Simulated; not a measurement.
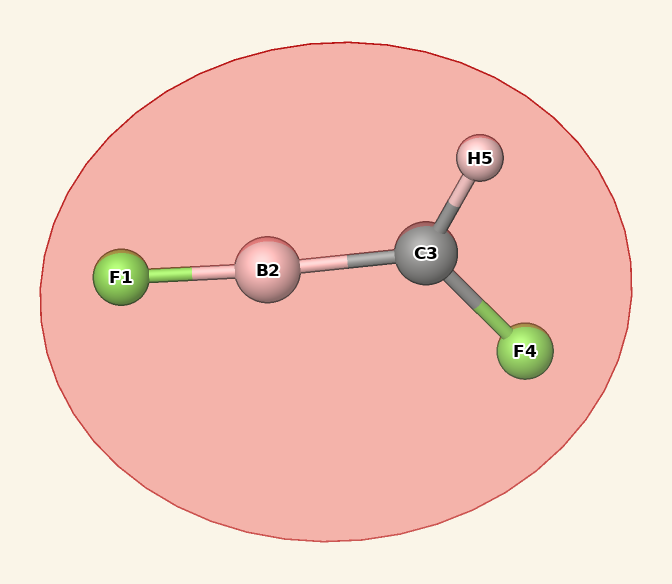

A disc through the centre of mass is drawn in. Depth is shown by fading: the farther an atom, the more it takes the colour of the background. The geometry was computed by an optimisation with PBE0-D4/def2-TZVP. No frequency run is at hand to confirm it as a minimum.

Question: Is the plane of the disc a mirror plane of the structure?

Answer: Yes. The reflection leaves F1, B2, C3, F4, H5 in place. The point group is Cs.

The PBE0-D4/def2-TZVP run behind this (5 atoms in its input) took 13 s of wall time on 2 threads of Intel Xeon Platinum 8488C. The host was shared, and the program was a development build.
